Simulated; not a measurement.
Here is a crystal structure:

```
Rh
1.0
     3.73156    0.00000    0.00000
     0.00000    3.73156    0.00000
     0.00000    0.00000    3.73156
Rh
4
Direct
  0.00000 0.00000 0.00000
  0.00000 0.50000 0.50000
  0.50000 0.00000 0.50000
  0.50000 0.50000 0.00000
```

Question: Summarise the structure in words.

Answer: The element is rhodium. It belongs to space group Fm-3m (No. 225) and has a face-centred cubic lattice. In terms of structure types, this is face-centred cubic (Cu type). The cell holds four atoms. Rh is coordinated by twelve Rh in a cuboctahedral arrangement at 2.64 Å. The bonds build a three-dimensional framework.

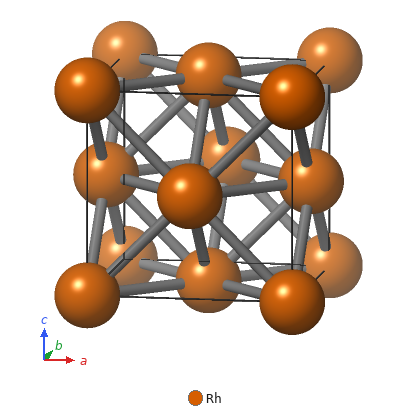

Ball-and-stick drawing of the structure, looking slightly off an axis. Thin lines show the conventional unit cell, with boundary atoms drawn in all their periodic places. Colours: rhodium orange.

It derives from the standard structure of this element. The cell was then strained or its atoms displaced on purpose. It was run through an electronic-structure code as a DFT input.

At this level of theory the cell isn't at rest (compressed, at 12 GPa), so its distances can differ from those at equilibrium, the more so the softer the solid.

Time and hardware: the HSE06 single point behind this needed 29 s on 4 threads (processor not recorded). The program was a development build.
